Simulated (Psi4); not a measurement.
**SbH2 (SMILES [SbH2]) at 6 levels**

Wanted: a comparison of 6 runs (UHF-D3(BJ)/STO-3G, UHF/STO-3G, U-mPW1PW91-D4/STO-6G, U-wB97X/STO-3G, ZAPT4/LANL2DZ) of SbH2. 

Program for the calculation: Psi4 1.11.

3 further runs of the same task are left out: 1 that didn't finish, 2 set aside as unsound or not needed.

### Step 1. The molecule

SbH2: 3 atoms, total charge 0, spin state doublet. SMILES: `[SbH2]`. The coordinates come from a PBE0-D4/def2-TZVP relaxation.

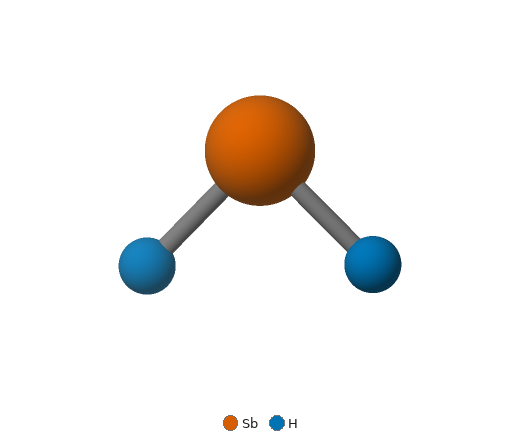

Viewed from a chosen angle; antimony orange, hydrogen blue.

### Step 2. Energy and forces at UHF-D3(BJ)/STO-3G (run 1)

Input file job.in:

```
memory 1600 mb

molecule molecule1 {
  0 2
  Sb     1.24684130    -0.65441216     0.59658654
  H      0.08825021     2.35119724     0.30840330
  H     -1.35550055    -1.81923934    -0.92993423
  units bohr
}

set {
  basis STO-3G
  reference uhf
  scf_type pk
}

gradient("hf-d3bj2b")
```

Launch:

```sh
$ psi4 -n 1 job.in job.out
```

job.out:

```text
[...]
  Running in cs symmetry.
[...]
  Nuclear repulsion =   31.757426725267994
[...]
  Multiplicity = 2
[...]
  Nalpha       = 27
  Nbeta        = 26
[...]
    Number of basis functions: 29
[...]
   @UHF iter   1: -6252.38910462587683   -2.75693e+00   1.46199e-02 DIIS/ADIIS
[...]
   @UHF iter   9: -6252.50242687676200   -8.18545e-12   4.05412e-09 DIIS
[...]
   @S^2 Observed:                7.606931533E-01
[...]
    Orbital Energies [Eh]
    ---------------------
    Alpha Occupied:
       1Ap  -1073.791635     2Ap  -161.198280     1App -152.844535
       3Ap  -152.843532     4Ap  -152.843152     5Ap   -31.531214
       2App  -28.496242     6Ap   -28.494628     7Ap   -28.492923
       3App  -19.836727     8Ap   -19.836602     4App  -19.835250
       9Ap   -19.834664    10Ap   -19.834583    11Ap    -5.364037
       5App   -4.066497    12Ap    -4.062263    13Ap    -4.054776
      14Ap    -1.214525     6App   -1.213480    15Ap    -1.211743
       7App   -1.207459    16Ap    -1.205752    17Ap    -0.617275
      18Ap    -0.393143    19Ap    -0.280606     8App   -0.235797
    Alpha Virtual:
[...]
  @UHF Final Energy: -6252.50242687676200
   => Energetics <=
    Nuclear Repulsion Energy =             31.7574267252679938
    One-Electron Energy =               -8699.1929579137067776
    Two-Electron Energy =                2414.9451620080017165
    Total Energy =                      -6252.5024268767620015
  UHF NO Occupations:
  HONO-2 :   18 Ap 1.9973961
  HONO-1 :   19 Ap 1.9972502
[...]
 Multipole Moments:
 ------------------------------------------------------------------------------------
     Multipole            Electronic (a.u.)      Nuclear  (a.u.)        Total (a.u.)
 ------------------------------------------------------------------------------------
 L = 1.  Multiply by 2.5417464519 to convert [e a0] to [Debye]
 Dipole X            :          2.0518802           -2.3590368           -0.3071566
 Dipole Y            :         -0.9096623            1.0458413            0.1361791
 Dipole Z            :          0.0000000            0.0000000            0.0000000
 Magnitude           :                                                    0.3359909
[...]
  -Total Gradient:
     Atom            X                  Y                   Z
    ------   -----------------  -----------------  -----------------
       1        0.035148769581    -0.015578652361     0.000000000000
       2       -0.010661860691     0.023376572479     0.000000000000
       3       -0.024486908889    -0.007797920127     0.000000000000
[...]
```

Run time: 2.7 s. Hardware: 1 thread of Intel Xeon 6975P-C (Granite Rapids), shared host; peak memory 0.19 GiB.

### Step 3. Energy and gradient at UHF-D3(BJ)/STO-3G (DKH2) (run 2)

Input file h2sb.xyz:

```xyz
3
H2Sb
Sb     0.659800    -0.346300     0.315700
H      0.046700     1.244200     0.163200
H     -0.717300    -0.962700    -0.492100
```

Input file h2sb.py:

```python
import psi4

psi4.set_memory('1600 MB')
psi4.set_num_threads(1)
psi4.set_output_file('run.log', False)

with open('h2sb.xyz') as f:
    atoms = ''.join(f.readlines()[2:])
mol = psi4.geometry('0 2\n' + atoms + '')

options = {'basis': 'STO-3G', 'reference': 'uhf', 'scf_type': 'pk', 'relativistic': 'dkh', 'dkh_order': 2}
psi4.set_options(options)

e_tot, wfn = psi4.gradient('hf-d3bj2b', molecule=mol, return_wfn=True)
print('gradient / Eh bohr^-1')
print(e_tot.np.round(6))
print(f'energy = {wfn.energy():.10f} Eh')
```

Launch:

```sh
$ python h2sb.py
```

run.log:

```text
[...]
  Running in cs symmetry.
[...]
  Nuclear repulsion =   31.780739893257650
[...]
  Multiplicity = 2
[...]
  Nalpha       = 27
  Nbeta        = 26
[...]
    Number of basis functions: 29
[...]
   @UHF iter   1: -6363.87922207200791   -2.81160e+00   1.42669e-02 DIIS/ADIIS
[...]
   @UHF iter   9: -6363.99035160332915   -7.27596e-12   3.76738e-09 DIIS
[...]
   @S^2 Observed:                7.609086162E-01
[...]
    Orbital Energies [Eh]
    ---------------------
    Alpha Occupied:
       1Ap  -1098.208101     2Ap  -173.260746     1App -156.350525
       3Ap  -156.349806     4Ap  -156.349461     5Ap   -35.105769
       2App  -29.485239     6Ap   -29.483961     7Ap   -29.482314
       3App  -20.030907     8Ap   -20.030789     4App  -20.029537
       9Ap   -20.029075    10Ap   -20.028974    11Ap    -5.808830
       5App   -4.178041    12Ap    -4.174521    13Ap    -4.167273
      14Ap    -1.240913     6App   -1.239917    15Ap    -1.238416
       7App   -1.234117    16Ap    -1.232601    17Ap    -0.631908
      18Ap    -0.395625    19Ap    -0.288947     8App   -0.241156
    Alpha Virtual:
[...]
  @UHF Final Energy: -6363.99035160332915
   => Energetics <=
    Nuclear Repulsion Energy =             31.7327624053540944
    One-Electron Energy =               -8811.2077709167115245
    Two-Electron Energy =                2415.4967094389262456
    Total Energy =                      -6363.9903516033291453
  UHF NO Occupations:
  HONO-2 :   18 Ap 1.9974098
  HONO-1 :   19 Ap 1.9971284
[...]
 Multipole Moments:
 ------------------------------------------------------------------------------------
     Multipole            Electronic (a.u.)      Nuclear  (a.u.)        Total (a.u.)
 ------------------------------------------------------------------------------------
 L = 1.  Multiply by 2.5417464519 to convert [e a0] to [Debye]
 Dipole X            :          2.0342762           -2.3590368           -0.3247605
 Dipole Y            :         -0.9018579            1.0458413            0.1439834
 Dipole Z            :          0.0000000            0.0000000            0.0000000
 Magnitude           :                                                    0.3552473
[...]
```

The script printed:

```text
gradient / Eh bohr^-1
[[ 0.035382 -0.015682  0.      ]
 [-0.010548  0.023947  0.      ]
 [-0.024834 -0.008265  0.      ]]
energy = -6363.9904771600 Eh
```

Run time: 4.2 s. Hardware: 1 thread of Intel Xeon 6975P-C (Granite Rapids), shared host; peak memory 0.2 GiB.

Run 3 isn't shown in full; the table further down has it.

### Step 4. The energy at U-mPW1PW91-D4/STO-6G (run 4)

Input file job.inp:

```
memory 1.6 GB

molecule system {
  0 2
  Sb
  H 1 1.711385
  H 1 1.711401 2 90.25225
  no_reorient
  no_com
}

set basis STO-6G
set reference uks
set scf_type pk

energy_value, wavefunction = energy("mpw1pw91-d4", return_wfn=True)
print_variables()
```

Launch:

```sh
$ psi4 job.inp job.out -n 1
```

job.out:

```text
[...]
  Running in cs symmetry.
[...]
  Nuclear repulsion =   31.757427606886637
[...]
  Multiplicity = 2
[...]
  Nalpha       = 27
  Nbeta        = 26
[...]
    Number of basis functions: 29
[...]
   @UKS iter   1: -6287.43818733859916   -2.10561e+00   1.44431e-02 DIIS/ADIIS
[...]
   @UKS iter   6: -6287.54045596576088   -8.54638e-07   6.69637e-07 DIIS
[...]
   @S^2 Observed:                7.527534594E-01
[...]
    Orbital Energies [Eh]
    ---------------------
    Alpha Occupied:
       1Ap  -1075.001120     2Ap  -155.716272     1App -149.910610
       3Ap  -149.910227     4Ap  -149.909623     5Ap   -28.148278
       2App  -27.005107     6Ap   -27.004708     7Ap   -27.002605
       8Ap   -18.781885     3App  -18.781859     4App  -18.780357
       9Ap   -18.780241    10Ap   -18.779734    11Ap    -4.368245
       5App   -3.498603    12Ap    -3.497890    13Ap    -3.489544
      14Ap    -0.896120    15Ap    -0.895396     6App   -0.892991
       7App   -0.887214    16Ap    -0.886052    17Ap    -0.456915
      18Ap    -0.301449    19Ap    -0.188676     8App   -0.153656
    Alpha Virtual:
[...]
  @UKS Final Energy: -6287.54045596576088
   => Energetics <=
    Nuclear Repulsion Energy =             31.7574276068866368
    One-Electron Energy =               -8742.2298984241242579
    Two-Electron Energy =                2550.3178367359787444
    DFT Exchange-Correlation Energy =    -127.3846663334588953
    Empirical Dispersion Energy =          -0.0011555510425603
    VV10 Nonlocal Energy =                  0.0000000000000000
    Total Energy =                      -6287.5404559657608843
[...]
 Multipole Moments:
 ------------------------------------------------------------------------------------
     Multipole            Electronic (a.u.)      Nuclear  (a.u.)        Total (a.u.)
 ------------------------------------------------------------------------------------
 L = 1.  Multiply by 2.5417464519 to convert [e a0] to [Debye]
 Dipole X            :          1.5100452           -1.8286904           -0.3186452
 Dipole Y            :          1.5033922           -1.8206400           -0.3172478
 Dipole Z            :          0.0000000            0.0000000            0.0000000
 Magnitude           :                                                    0.4496453
[...]
```

Run time: 4.2 s. Hardware: 1 thread of Intel Xeon 6975P-C (Granite Rapids), shared host; peak memory 0.24 GiB.

Run 5 isn't shown in full; the table further down has it.

### Step 5. The energy at ZAPT4/LANL2DZ (Cholesky decomposition, core potential, Cartesian functions) (run 6)

Input file calc.in:

```
memory 1600 MB

molecule {
  0 2
  Sb     0.659800    -0.346300     0.315700
  H      0.046700     1.244200     0.163200
  H     -0.717300    -0.962700    -0.492100
  symmetry c1
}

set {
  reference rohf
  scf_type cd
  num_frozen_docc 0
}

E = energy('zapt4/LANL2DZ')
```

Launch:

```sh
$ psi4 -i calc.in -o calc.out -n 1
```

calc.out:

```text
[...]
    !!!  WARNING: ECP capability is in beta. Please check occupations closely.  !!!
[...]
  Running in c1 symmetry.
[...]
  Nuclear repulsion =    3.310248294520974
[...]
  Multiplicity = 2
[...]
  Nalpha       = 4
  Nbeta        = 3
[...]
    Number of basis functions: 12
[...]
   @ROHF iter   1:    -6.35594189817978   -7.69671e-01   3.48517e-03 DIIS
[...]
   @ROHF iter   8:    -6.36004075479783   -2.80664e-13   2.82633e-09 DIIS
[...]
    Orbital Energies [Eh]
    ---------------------
    Doubly Occupied:
       1A     -0.716380     2A     -0.461145     3A     -0.376056
    Singly Occupied:
       4A     -0.150747
[...]
  @ROHF Final Energy:    -6.36004075479783
[...]
 Multipole Moments:
 ------------------------------------------------------------------------------------
     Multipole            Electronic (a.u.)      Nuclear  (a.u.)        Total (a.u.)
 ------------------------------------------------------------------------------------
 L = 1.  Multiply by 2.5417464519 to convert [e a0] to [Debye]
 Dipole X            :          3.9925772           -3.9325242            0.0600530
 Dipole Y            :         -1.7700320            1.7434219           -0.0266101
 Dipole Z            :         -0.0000000            0.0000000           -0.0000000
 Magnitude           :                                                    0.0656845
[...]
Warning: iopen=0,opentype!=closed. Making iopen=1
[...]
   ==> Energetics <==
    SCF energy =           -6.360040754797825
    Total ZAPT energy =    -6.413394986289312
[...]
```

It took 1.1 s on 1 thread of Intel Xeon 6975P-C (Granite Rapids), shared host; peak memory 0.15 GiB.

### Step 6. Overview of the runs

```tsv
run	level	symmetry	properties	energy (Eh)	dipole moment (D)	HOMO energy (eV)	LUMO energy (eV)	wall time
1	UHF-D3(BJ)/STO-3G	auto	–	-6252.502427	0.85	-6.42	4.31	2.7 s
2	UHF-D3(BJ)/STO-3G (DKH2)	auto	–	-6363.990477	0.90	–	–	4.2 s
3	UHF/STO-3G	c1	(dipole, mayer, wiberg)	-6252.490369	0.85	-6.42	4.31	1.6 s
4	U-mPW1PW91-D4/STO-6G	auto	–	-6287.540456	1.14	-4.18	-0.34	4.2 s
5	U-wB97X/STO-3G	c1	–	-6254.745015	1.04	-6.25	2.12	4.2 s
6	ZAPT4/LANL2DZ (Cholesky decomposition, core potential, Cartesian functions)	c1	–	-6.413395	–	–	–	1.1 s
```

### Step 7. Results

| quantity | value |
| --- | --- |
| run 6: total energy | -6.41339 Eh |
| run 6: correlation energy | -53.4 mEh |

What this shows: Over runs 1, 2, 3, 4, 5 the dipole moment (its size) runs from 0.85 D (UHF-D3(BJ)/STO-3G) to 1.14 D (U-mPW1PW91-D4/STO-6G). The two ends differ in method and basis. Totals of different functionals can't be ranked against each other. Some runs of one species differ in core potentials or relativity; totals across that change don't compare. In runs 1, 2, 3, 4, 5 the basis is minimal, so the values are rough. In runs 1, 3, 4, 5 relativity is left out where basis or elements ask for it. All runs together took 18 s, the longest 4.2 s.
